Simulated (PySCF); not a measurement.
## Single-point calculation of C4H8

- system: C4H8
- method: TPSSh/def2-TZVP, RKS (PySCF 2.14.0)

The geometry comes from this level: PBE0-D4/def2-TZVP.

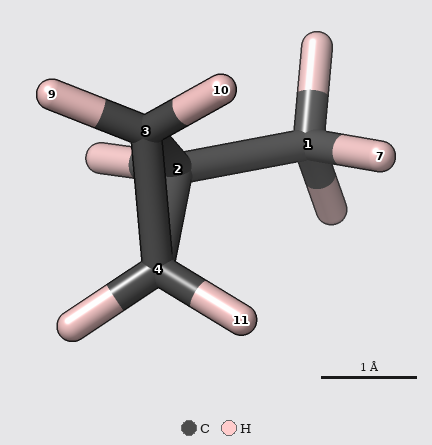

Fig. 1: The structure (stick view, seen at a tilt; atoms are numbered from 1 in the order of the input). Bond lengths as drawn: C–C 1.50 Å and C–H 1.08 to 1.09 Å.

### The input (run.py)
```python
# CC1CC1
from pyscf import gto, dft

system = gto.M(
    atom='start.xyz',
    basis='def2-tzvp',
    verbose=3,
    max_memory=39680,
)

mf = dft.RKS(system, xc='tpssh')
mf = mf.density_fit(auxbasis='def2-universal-jkfit')
mf.grids.level = 3
mf.conv_tol = 1e-09
mf.kernel()

energy = mf.e_tot
print('Final energy', energy)
```

### File start.xyz
```
12
C4H8
C     -0.930100     1.036200    -0.440400
C     -0.402900    -0.134500     0.337700
C      1.045700    -0.195600     0.710600
C      0.495500    -1.131900    -0.325100
H     -1.829400     0.769600    -1.002800
H     -1.181000     1.872900     0.217600
H     -0.184100     1.390700    -1.157200
H     -1.092100    -0.541300     1.071500
H      1.317400    -0.603500     1.676300
H      1.683100     0.612900     0.371600
H      0.763100    -0.952500    -1.360100
H      0.391900    -2.178100    -0.065700
```

Run on 8 threads of Arm Neoverse N1, 90 GiB of memory available, host not shared.

Launched with:
```bash
OMP_NUM_THREADS=8 python run.py
```

### What the program printed
```
converged SCF energy = -157.285146673742
Final energy -157.28514667374176
```

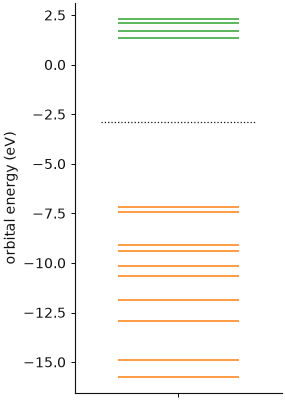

Fig. 2: Orbital energies near the frontier; the dotted line parts filled from empty levels, and levels within 0.02 eV of each other stand side by side. Highest filled −7.16 eV, lowest empty 1.33 eV, 8.49 eV apart.

### Results in brief

```tsv
quantity	value
outcome	converged
total energy	−157.285147 hartree
basis functions	172
HOMO	−7.16 eV
LUMO	1.33 eV
dipole moment	0.13 D
wall time	11 s (CPU time 94 s)
peak memory	0.73 GiB
```
